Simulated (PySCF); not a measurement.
# TbH₆O₆ (-2): ligand-field states

What do calculations give for the ligand-field states of TbH₆O₆ (-2)?

Computed with PySCF 2.14.0 and routines of our own; the level stands in each step. Atoms count from 0.

### 1 The starting structure

13 atoms, charge -2, states of the metal's open shell are computed; geometry from: model geometry, bond lengths from ionic radii.

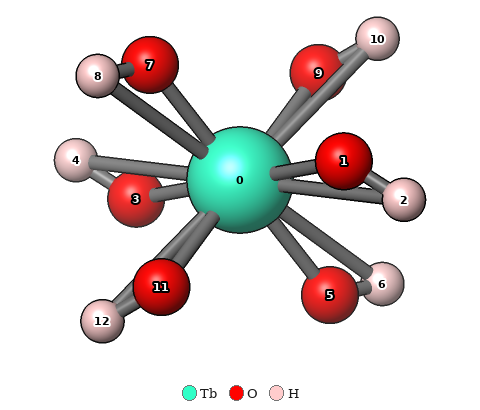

The starting geometry (terbium teal, oxygen red, hydrogen pink); sticks join atoms by distance alone.

### 2 Ligand-field states: state-averaged CASSCF in water

Job settings and geometry (Å):

```
{"job": {"kind": "lf", "basis": {"metal": "x2c-TZVPall", "ligand": "x2c-SVPall"}, "nevpt": false, "solvent": "water", "roots": {"8": 1, "6": 48, "4": 120, "2": 113}}, "charge": -2, "metal": "Tb", "open_shell": "f7"}
Tb     0.000000     0.000000     0.000000
O      0.000000     0.000000     2.130000
H      0.800000     0.000000     2.670000
O      0.000000     0.000000    -2.130000
H     -0.800000     0.000000    -2.670000
O      2.130000     0.000000     0.000000
H      2.670000     0.800000     0.000000
O     -2.130000     0.000000     0.000000
H     -2.670000    -0.800000     0.000000
O      0.000000     2.130000     0.000000
H      0.000000     2.670000     0.800000
O     -0.000000    -2.130000     0.000000
H     -0.000000    -2.670000    -0.800000
```

Method: state-averaged CASSCF of the metal f shell, state-interaction spin-orbit coupling.

On the command line:

```
$ OMP_NUM_THREADS=1 python lf_run.py task.json out
```

The driver reads the jobs from task.json and runs them one after another.

Log:

```text
basis functions 218, electrons 121, active (7e, 7o)
stage 1: DIIS on the effective Fock matrix, level shift 0.30
cycle   1  E = -12110.5771558061  dE = -1.211e+04  max|g| = 7.824e+00
cycle   2  E = -11954.4768268603  dE =  1.561e+02  max|g| = 1.444e+01
cycle   3  E = -11632.4141159249  dE =  3.221e+02  max|g| = 1.780e+01
cycle   4  E = -12061.3469758578  dE = -4.289e+02  max|g| = 1.313e+01
cycle   5  E = -12052.6144893654  dE =  8.732e+00  max|g| = 1.254e+01
cycle   6  E = -12052.0417132379  dE =  5.728e-01  max|g| = 1.211e+01
cycle   7  E = -12067.1688922408  dE = -1.513e+01  max|g| = 9.993e+00
cycle   8  E = -12118.0587523999  dE = -5.089e+01  max|g| = 5.822e+00
cycle   9  E = -12139.6198054835  dE = -2.156e+01  max|g| = 4.834e+00
cycle  10  E = -12152.5964444952  dE = -1.298e+01  max|g| = 2.536e+00
cycle  11  E = -12151.2542365030  dE =  1.342e+00  max|g| = 2.022e+00
cycle  12  E = -12156.0693662773  dE = -4.815e+00  max|g| = 8.689e-01
cycle  13  E = -12157.0619958008  dE = -9.926e-01  max|g| = 2.620e-01
cycle  14  E = -12157.2769416641  dE = -2.149e-01  max|g| = 1.757e-01
cycle  15  E = -12157.4309172825  dE = -1.540e-01  max|g| = 2.085e-01
stage 2: quasi-Newton rotations from the point of smallest gradient
cycle  17  E = -12157.4241210887  dE = -1.472e-01  max|g| = 1.912e-01
cycle  18  E = -12157.5455343020  dE = -1.214e-01  max|g| = 1.594e-01
cycle  20  E = -12157.6421811287  dE = -9.665e-02  max|g| = 1.422e-01
cycle  21  E = -12157.6567439497  dE = -1.456e-02  max|g| = 1.242e-01
cycle  23  E = -12157.6669888679  dE = -1.024e-02  max|g| = 5.918e-02
cycle  24  E = -12157.6692734199  dE = -2.285e-03  max|g| = 3.119e-02
cycle  25  E = -12157.6696384831  dE = -3.651e-04  max|g| = 2.810e-03
cycle  26  E = -12157.6696481674  dE = -9.684e-06  max|g| = 5.620e-04
cycle  27  E = -12157.6696492816  dE = -1.114e-06  max|g| = 1.792e-04
cycle  28  E = -12157.6696493950  dE = -1.134e-07  max|g| = 5.909e-05
cycle  29  E = -12157.6696494083  dE = -1.339e-08  max|g| = 2.425e-05
cycle  30  E = -12157.6696494099  dE = -1.559e-09  max|g| = 3.158e-06
converged average energy = -12157.6696494099

 mult deg   label        CASSCF/cm-1   NEVPT2/cm-1
   8   1   8Au                 0.0
   6   1   6Au             43266.6
   6   2   6Eu             43269.7
   6   2   6Eu             46182.8
   6   1   6Au             46188.6
   6   1   6Au             46232.3
   6   2   6Eu             46268.0
   6   1   6Au             46276.8
   6   2   6Eu             46300.0
   6   1   6Au             46306.9
   6   2   6Eu             46376.9
   6   1   6Au             46378.8
   6   2   6Eu             51821.1
   6   1   6Au             51829.1
   6   2   6Eu             51858.7
   6   1   6Au             69338.5
   6   2   6Eu             69365.6
   6   1   6Au             69586.4
   6   2   6Eu             69619.5
   6   1   6Au             69803.6
   6   2   6Eu             69934.1
   4   1   4Au             70762.5
   4   2   4Eu             70834.5
   4   2   4Eu             70864.2
   6   1   6Au             70899.8
   4   2   4Eu             70945.8
   4   1   4Au             70964.8
   4   1   4Au             70993.0
   4   2   4Eu             71002.2
   4   1   4Au             71007.6
   4   2   4Eu             71013.1
   4   1   4Au             71038.2
   4   2   4Eu             71040.7
   4   1   4Au             71046.0
   4   2   4Eu             71049.6
   4   2   4Eu             71060.8
   6   1   6Au             71064.6
   4   1   4Au             71079.0
   4   2   4Eu             71080.8
   4   1   4Au             71083.5
   6   2   6Eu             71228.8
   6   2   6Eu             71596.2
   6   1   6Au             71626.2
   4   2   4Eu             73813.8
   4   1   4Au             73822.4
   4   2   4Eu             73876.7
   4   2   4Eu             74119.8
   4   1   4Au             74136.8
   4   2   4Eu             74266.2
   4   1   4Au             74301.0
   4   1   4Au             74958.7
   4   2   4Eu             74998.3
   4   1   4Au             75055.3
   4   2   4Eu             75078.0
   4   1   4Au             75109.1
   4   2   4Eu             75118.6
   4   2   4Eu             75159.3
   4   1   4Au             75205.2
   4   2   4Eu             75294.1
   4   2   4Eu             75397.1

spin-orbit levels / cm-1
      0.00  x2  8Au 0.98
      0.06  x2  8Au 0.98
      0.16  x2  8Au 0.98
      0.35  x2  8Au 0.98
  41663.18  x2  6Eu 0.78 6Eu 0.05 6Eu 0.05
  41736.54  x2  6Eu 0.51 6Au 0.28 6Eu 0.06
  41760.32  x2  6Eu 0.42 6Au 0.37 6Eu 0.04
  41767.90  x2  6Eu 0.42 6Au 0.37 6Eu 0.07
  42310.90  x2  6Au 0.54 6Eu 0.32 6Eu 0.05
  42372.66  x2  6Eu 0.59 6Au 0.28 6Eu 0.06
  42379.43  x2  6Eu 0.73 6Au 0.13 6Eu 0.06
  42975.92  x2  6Eu 0.57 6Au 0.35 6Eu 0.04
  43016.49  x2  6Eu 0.72 6Au 0.20 6Eu 0.03
  45378.88  x2  6Eu 0.27 6Eu 0.15 6Au 0.13
  45509.66  x2  6Eu 0.17 6Eu 0.14 6Au 0.13
  45530.02  x2  6Eu 0.16 6Eu 0.16 6Eu 0.14
  45594.44  x2  6Eu 0.24 6Eu 0.17 6Eu 0.14
  45891.63  x2  6Eu 0.21 6Au 0.15 6Eu 0.12
  45903.57  x2  6Eu 0.17 6Eu 0.15 6Eu 0.15
  45977.33  x2  6Au 0.18 6Eu 0.17 6Au 0.14
  45994.24  x2  6Eu 0.24 6Eu 0.16 6Eu 0.15
  46044.41  x2  6Eu 0.19 6Eu 0.18 6Eu 0.15
  46140.80  x2  6Eu 0.43 6Eu 0.19 6Au 0.14
  46147.23  x2  6Eu 0.33 6Au 0.28 6Eu 0.09
  46159.90  x2  6Eu 0.29 6Au 0.25 6Au 0.14
  46177.89  x2  6Eu 0.28 6Eu 0.20 6Eu 0.15
  46181.46  x2  6Eu 0.20 6Eu 0.20 6Eu 0.16
  46201.34  x2  6Eu 0.19 6Eu 0.18 6Eu 0.13
  46217.15  x2  6Eu 0.21 6Eu 0.19 6Eu 0.14
  46225.96  x2  6Eu 0.30 6Eu 0.13 6Au 0.10
```

Wall time 54 s (1 thread of Arm Neoverse V2, shared host); peak memory 0.86 GiB.

Key values:

| quantity | value |
| --- | --- |
| spin-orbit constant ζ | 1832 cm⁻¹ |

Powder susceptibility:

| T (K) | χT (cm³ K/mol) | μ(eff) |
| --- | --- | --- |
| 2 | 7.836 | 7.92 |
| 5 | 7.838 | 7.92 |
| 10 | 7.838 | 7.92 |
| 20 | 7.838 | 7.92 |
| 30 | 7.838 | 7.92 |
| 50 | 7.838 | 7.92 |
| 75 | 7.838 | 7.92 |
| 100 | 7.838 | 7.92 |
| 150 | 7.838 | 7.92 |
| 200 | 7.838 | 7.92 |
| 250 | 7.838 | 7.92 |
| 300 | 7.838 | 7.92 |

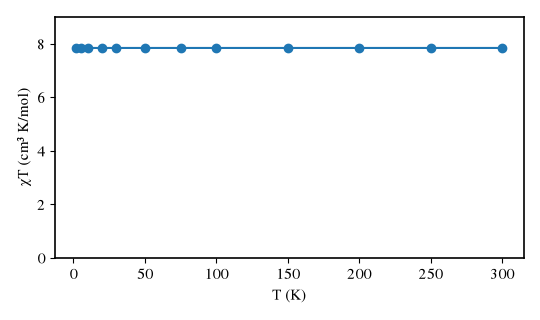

χT against temperature.

Orbitals, density, ELF and potential are computed afterwards from the orbital file.

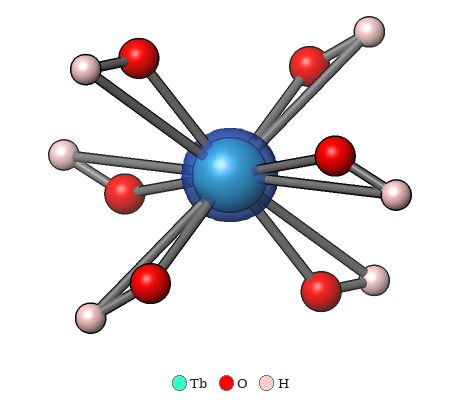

Spin density at ±1 e/Å³ (alpha excess blue, beta excess red).

In these pictures sticks join atoms by distance alone, so bonds to metals can be missing or extra.

### 3 Ligand-field states: state-averaged CASSCF (axial bond length × 0.9) in water

Job settings and geometry (Å):

```
{"job": {"kind": "lf", "basis": {"metal": "x2c-TZVPall", "ligand": "x2c-SVPall"}, "nevpt": false, "solvent": "water", "roots": {"8": 1, "6": 48, "4": 120, "2": 113}, "reuse": true}, "charge": -2, "metal": "Tb", "open_shell": "f7"}
Tb     0.000000     0.000000     0.000000
O      0.000000     0.000000     1.917000
H      0.800000     0.000000     2.457000
O      0.000000     0.000000    -1.917000
H     -0.800000     0.000000    -2.457000
O      2.130000     0.000000     0.000000
H      2.670000     0.800000     0.000000
O     -2.130000     0.000000     0.000000
H     -2.670000    -0.800000     0.000000
O      0.000000     2.130000     0.000000
H      0.000000     2.670000     0.800000
O     -0.000000    -2.130000     0.000000
H     -0.000000    -2.670000    -0.800000
```

Level: state-averaged CASSCF of the metal f shell, state-interaction spin-orbit coupling.

Log:

```text
basis functions 218, electrons 121, active (7e, 7o)
start from the orbitals of the previous structure
stage 1: DIIS on the effective Fock matrix, level shift 0.30
cycle   1  E = -12153.8492117178  dE = -1.215e+04  max|g| = 3.906e+01
cycle   2  E = -12157.4391353469  dE = -3.590e+00  max|g| = 5.330e-01
cycle   3  E = -12156.3445614422  dE =  1.095e+00  max|g| = 1.241e+00
cycle   4  E = -12156.9822745191  dE = -6.377e-01  max|g| = 7.854e-01
cycle   5  E = -12156.4191154609  dE =  5.632e-01  max|g| = 9.777e-01
cycle   6  E = -12152.0011371235  dE =  4.418e+00  max|g| = 2.400e+00
cycle   7  E = -12150.0808346335  dE =  1.920e+00  max|g| = 2.832e+00
cycle   8  E = -12149.1394166768  dE =  9.414e-01  max|g| = 1.919e+00
cycle   9  E = -12149.1702884352  dE = -3.087e-02  max|g| = 2.145e+00
cycle  10  E = -12149.3026582540  dE = -1.324e-01  max|g| = 2.032e+00
cycle  11  E = -12149.3227830672  dE = -2.012e-02  max|g| = 2.262e+00
cycle  12  E = -12149.3795407742  dE = -5.676e-02  max|g| = 2.249e+00
cycle  13  E = -12151.5248786617  dE = -2.145e+00  max|g| = 2.309e+00
cycle  14  E = -12153.2961813136  dE = -1.771e+00  max|g| = 1.812e+00
cycle  15  E = -12155.7740739295  dE = -2.478e+00  max|g| = 1.209e+00
stage 2: quasi-Newton rotations from the point of smallest gradient
cycle  17  E = -12157.6040479613  dE = -1.649e-01  max|g| = 9.442e-02
cycle  18  E = -12157.6130968331  dE = -9.049e-03  max|g| = 6.777e-02
cycle  19  E = -12157.6161965978  dE = -3.100e-03  max|g| = 8.490e-03
cycle  20  E = -12157.6163771296  dE = -1.805e-04  max|g| = 6.857e-03
cycle  21  E = -12157.6164535108  dE = -7.638e-05  max|g| = 1.118e-03
cycle  22  E = -12157.6164577290  dE = -4.218e-06  max|g| = 3.318e-04
cycle  23  E = -12157.6164581158  dE = -3.868e-07  max|g| = 1.356e-04
cycle  24  E = -12157.6164581646  dE = -4.878e-08  max|g| = 3.191e-05
cycle  25  E = -12157.6164581679  dE = -3.311e-09  max|g| = 7.340e-06
converged average energy = -12157.6164581679

 mult deg   label        CASSCF/cm-1   NEVPT2/cm-1
   8   1   8Au                 0.0
   6   1   6Au             42533.5
   6   1   6Au             42731.1
   6   1   6Au             43022.0
   6   1   6Au             45672.1
   6   1   6Au             45824.1
   6   1   6Au             45846.3
   6   1   6Au             45886.5
   6   1   6Au             45902.9
   6   1   6Au             45930.8
   6   1   6Au             45949.6
   6   1   6Au             45951.8
   6   1   6Au             45980.7
   6   1   6Au             46104.6
   6   1   6Au             46139.4
   6   1   6Au             46166.9
   6   1   6Au             46384.5
   6   1   6Au             51324.8
   6   1   6Au             51387.6
   6   1   6Au             51447.4
   6   1   6Au             51476.2
   6   1   6Au             51492.1
   6   1   6Au             67613.0
   6   1   6Au             67674.3
   6   1   6Au             68713.2
   6   1   6Au             69199.9
   6   1   6Au             69274.8
   6   1   6Au             69367.7
   6   1   6Au             69417.2
   6   1   6Au             69467.3
   6   1   6Au             69558.7
   4   1   4Au             69858.0
   4   1   4Au             69990.8
   4   1   4Au             70037.9
   4   1   4Au             70183.6
   4   1   4Au             70252.4
   4   1   4Au             70271.8
   4   1   4Au             70277.0
   4   1   4Au             70310.0
   4   1   4Au             70317.4
   4   1   4Au             70331.2
   4   1   4Au             70349.1
   4   1   4Au             70391.9
   4   1   4Au             70410.5
   4   1   4Au             70419.6
   4   1   4Au             70425.9
   4   1   4Au             70441.1
   4   1   4Au             70467.9
   4   1   4Au             70479.7
   4   1   4Au             70484.9
   4   1   4Au             70517.1
   4   1   4Au             70523.4
   4   1   4Au             70527.8
   4   1   4Au             70554.6
   6   1   6Au             70573.3
   4   1   4Au             70580.3
   6   1   6Au             70639.1
   4   1   4Au             70652.2
   6   1   6Au             70685.7
   4   1   4Au             70693.8

spin-orbit levels / cm-1
      0.00  x2  8Au 0.97
      1.61  x2  8Au 0.98
      2.91  x2  8Au 0.98
      4.96  x2  8Au 0.97
  41007.66  x2  6Au 0.43 6Au 0.36
  41125.92  x2  6Au 0.43 6Au 0.32 6Au 0.05
  41335.48  x2  6Au 0.45 6Au 0.23 6Au 0.13
  41575.70  x2  6Au 0.37 6Au 0.24 6Au 0.18
  41885.83  x2  6Au 0.38 6Au 0.33 6Au 0.15
  41952.39  x2  6Au 0.50 6Au 0.22 6Au 0.13
  42001.85  x2  6Au 0.59 6Au 0.25 6Au 0.04
  42455.80  x2  6Au 0.35 6Au 0.33 6Au 0.24
  42633.03  x2  6Au 0.41 6Au 0.35 6Au 0.16
  44987.90  x2  6Au 0.25 6Au 0.13 6Au 0.10
  45147.77  x2  6Au 0.17 6Au 0.13 6Au 0.13
  45213.58  x2  6Au 0.20 6Au 0.11 6Au 0.09
  45304.69  x2  6Au 0.12 6Au 0.12 6Au 0.11
  45524.66  x2  6Au 0.22 6Au 0.16 6Au 0.13
  45549.86  x2  6Au 0.21 6Au 0.17 6Au 0.15
  45654.82  x2  6Au 0.38 6Au 0.13 6Au 0.11
  45713.26  x2  6Au 0.18 6Au 0.16 6Au 0.14
  45732.14  x2  6Au 0.17 6Au 0.15 6Au 0.13
  45758.77  x2  6Au 0.17 6Au 0.15 6Au 0.14
  45779.84  x2  6Au 0.26 6Au 0.13 6Au 0.10
  45830.35  x2  6Au 0.22 6Au 0.12 6Au 0.10
  45849.84  x2  6Au 0.18 6Au 0.17 6Au 0.11
  45867.05  x2  6Au 0.18 6Au 0.16 6Au 0.12
  45895.73  x2  6Au 0.15 6Au 0.11 6Au 0.11
  45913.31  x2  6Au 0.16 6Au 0.12 6Au 0.10
  45958.89  x2  6Au 0.18 6Au 0.12 6Au 0.10
```

Wall time 42 s (1 thread of Arm Neoverse V2, shared host); peak memory 0.86 GiB.

From this job:

| quantity | value |
| --- | --- |
| spin-orbit constant ζ | 1822 cm⁻¹ |

Powder susceptibility:

| T (K) | χT (cm³ K/mol) | μ(eff) |
| --- | --- | --- |
| 2 | 7.540 | 7.76 |
| 20 | 7.834 | 7.92 |
| 100 | 7.838 | 7.92 |
| 300 | 7.838 | 7.92 |

### 4 Ligand-field states: state-averaged CASSCF (axial bond length × 0.95) in water

The job, as its differences from that of step 3:

```diff
@@ -2,6 +2,6 @@
 Tb     0.000000     0.000000     0.000000
-O      0.000000     0.000000     1.917000
-H      0.800000     0.000000     2.457000
-O      0.000000     0.000000    -1.917000
-H     -0.800000     0.000000    -2.457000
+O      0.000000     0.000000     2.023500
+H      0.800000     0.000000     2.563500
+O      0.000000     0.000000    -2.023500
+H     -0.800000     0.000000    -2.563500
 O      2.130000     0.000000     0.000000
```

Level: state-averaged CASSCF of the metal f shell, state-interaction spin-orbit coupling.

Log:

```text
basis functions 218, electrons 121, active (7e, 7o)
start from the orbitals of the previous structure
stage 1: DIIS on the effective Fock matrix, level shift 0.30
cycle   1  E = -12156.3110338368  dE = -1.216e+04  max|g| = 2.325e+01
cycle   2  E = -12157.3710369232  dE = -1.060e+00  max|g| = 4.302e-01
cycle   3  E = -12157.4358107945  dE = -6.477e-02  max|g| = 2.366e-01
cycle   4  E = -12156.6106985765  dE =  8.251e-01  max|g| = 7.307e-01
cycle   5  E = -12153.7533730867  dE =  2.857e+00  max|g| = 1.845e+00
cycle   6  E = -12149.2699489982  dE =  4.483e+00  max|g| = 2.060e+00
cycle   7  E = -12146.6477478306  dE =  2.622e+00  max|g| = 2.651e+00
cycle   8  E = -12145.6231525373  dE =  1.025e+00  max|g| = 2.510e+00
cycle   9  E = -12145.1149645104  dE =  5.082e-01  max|g| = 2.570e+00
cycle  10  E = -12144.8408270858  dE =  2.741e-01  max|g| = 2.649e+00
cycle  11  E = -12144.7322010702  dE =  1.086e-01  max|g| = 2.607e+00
cycle  12  E = -12144.4669035660  dE =  2.653e-01  max|g| = 3.373e+00
cycle  13  E = -12145.1261877815  dE = -6.593e-01  max|g| = 2.985e+00
cycle  14  E = -12148.1837374293  dE = -3.058e+00  max|g| = 2.632e+00
cycle  15  E = -12155.3744597565  dE = -7.191e+00  max|g| = 1.060e+00
stage 2: quasi-Newton rotations from the point of smallest gradient
cycle  17  E = -12157.6450311004  dE = -2.092e-01  max|g| = 7.011e-02
cycle  18  E = -12157.6512550977  dE = -6.224e-03  max|g| = 4.350e-02
cycle  19  E = -12157.6544757339  dE = -3.221e-03  max|g| = 3.756e-02
cycle  20  E = -12157.6547639132  dE = -2.882e-04  max|g| = 9.759e-03
cycle  21  E = -12157.6548031946  dE = -3.928e-05  max|g| = 8.929e-04
cycle  22  E = -12157.6548051061  dE = -1.912e-06  max|g| = 3.675e-04
cycle  23  E = -12157.6548053919  dE = -2.858e-07  max|g| = 8.647e-05
cycle  24  E = -12157.6548054072  dE = -1.529e-08  max|g| = 1.190e-05
cycle  25  E = -12157.6548054081  dE = -8.422e-10  max|g| = 8.573e-06
converged average energy = -12157.6548054081

 mult deg   label        CASSCF/cm-1   NEVPT2/cm-1
   8   1   8Au                 0.0
   6   1   6Au             43056.9
   6   1   6Au             43121.7
   6   1   6Au             43186.6
   6   1   6Au             46020.4
   6   1   6Au             46069.2
   6   1   6Au             46081.2
   6   1   6Au             46115.4
   6   1   6Au             46152.0
   6   1   6Au             46155.9
   6   1   6Au             46174.6
   6   1   6Au             46180.9
   6   1   6Au             46187.5
   6   1   6Au             46234.5
   6   1   6Au             46272.2
   6   1   6Au             46290.0
   6   1   6Au             46363.0
   6   1   6Au             51658.3
   6   1   6Au             51686.1
   6   1   6Au             51705.4
   6   1   6Au             51709.3
   6   1   6Au             51741.8
   6   1   6Au             68794.8
   6   1   6Au             68827.5
   6   1   6Au             69201.3
   6   1   6Au             69423.6
   6   1   6Au             69507.9
   6   1   6Au             69591.8
   6   1   6Au             69666.8
   6   1   6Au             69749.5
   6   1   6Au             69803.4
   4   1   4Au             70497.7
   4   1   4Au             70579.3
   4   1   4Au             70593.2
   4   1   4Au             70655.8
   4   1   4Au             70684.6
   4   1   4Au             70736.1
   4   1   4Au             70743.5
   4   1   4Au             70765.6
   4   1   4Au             70782.7
   6   1   6Au             70792.1
   4   1   4Au             70793.0
   4   1   4Au             70807.8
   4   1   4Au             70810.1
   4   1   4Au             70822.4
   4   1   4Au             70826.2
   4   1   4Au             70829.4
   4   1   4Au             70849.3
   4   1   4Au             70861.9
   4   1   4Au             70863.1
   4   1   4Au             70869.8
   4   1   4Au             70877.6
   4   1   4Au             70882.1
   4   1   4Au             70889.7
   6   1   6Au             70892.6
   4   1   4Au             70904.0
   4   1   4Au             70911.4
   4   1   4Au             70934.8
   4   1   4Au             70948.8
   6   1   6Au             71006.0

spin-orbit levels / cm-1
      0.00  x2  8Au 0.98
      0.65  x2  8Au 0.98
      1.20  x2  8Au 0.98
      2.00  x2  8Au 0.98
  41478.14  x2  6Au 0.38 6Au 0.38 6Au 0.04
  41549.44  x2  6Au 0.35 6Au 0.33 6Au 0.11
  41644.57  x2  6Au 0.30 6Au 0.24 6Au 0.24
  41730.35  x2  6Au 0.46 6Au 0.19 6Au 0.14
  42175.58  x2  6Au 0.42 6Au 0.29 6Au 0.14
  42224.31  x2  6Au 0.53 6Au 0.29 6Au 0.04
  42269.23  x2  6Au 0.56 6Au 0.17 6Au 0.13
  42821.49  x2  6Au 0.32 6Au 0.32 6Au 0.28
  42907.52  x2  6Au 0.38 6Au 0.34 6Au 0.20
  45252.84  x2  6Au 0.17 6Au 0.13 6Au 0.11
  45395.70  x2  6Au 0.12 6Au 0.11 6Au 0.11
  45429.97  x2  6Au 0.11 6Au 0.10 6Au 0.09
  45500.71  x2  6Au 0.10 6Au 0.09 6Au 0.09
  45795.39  x2  6Au 0.13 6Au 0.12 6Au 0.11
  45807.38  x2  6Au 0.15 6Au 0.14 6Au 0.11
  45895.15  x2  6Au 0.16 6Au 0.12 6Au 0.10
  45922.44  x2  6Au 0.12 6Au 0.10 6Au 0.10
  45958.09  x2  6Au 0.13 6Au 0.13 6Au 0.11
  46019.41  x2  6Au 0.22 6Au 0.15 6Au 0.14
  46036.36  x2  6Au 0.19 6Au 0.17 6Au 0.14
  46051.04  x2  6Au 0.16 6Au 0.14 6Au 0.12
  46070.31  x2  6Au 0.16 6Au 0.13 6Au 0.12
  46076.94  x2  6Au 0.13 6Au 0.11 6Au 0.10
  46088.22  x2  6Au 0.12 6Au 0.12 6Au 0.11
  46108.52  x2  6Au 0.14 6Au 0.10 6Au 0.10
  46132.51  x2  6Au 0.28 6Au 0.16 6Au 0.08
```

It took 41 s on 1 thread of Arm Neoverse V2, shared host; peak memory 0.85 GiB.

Key values:

| quantity | value |
| --- | --- |
| spin-orbit constant ζ | 1828 cm⁻¹ |

Powder susceptibility:

| T (K) | χT (cm³ K/mol) | μ(eff) |
| --- | --- | --- |
| 2 | 7.773 | 7.88 |
| 20 | 7.838 | 7.92 |
| 100 | 7.838 | 7.92 |
| 300 | 7.838 | 7.92 |

[end of part 1 of 2]
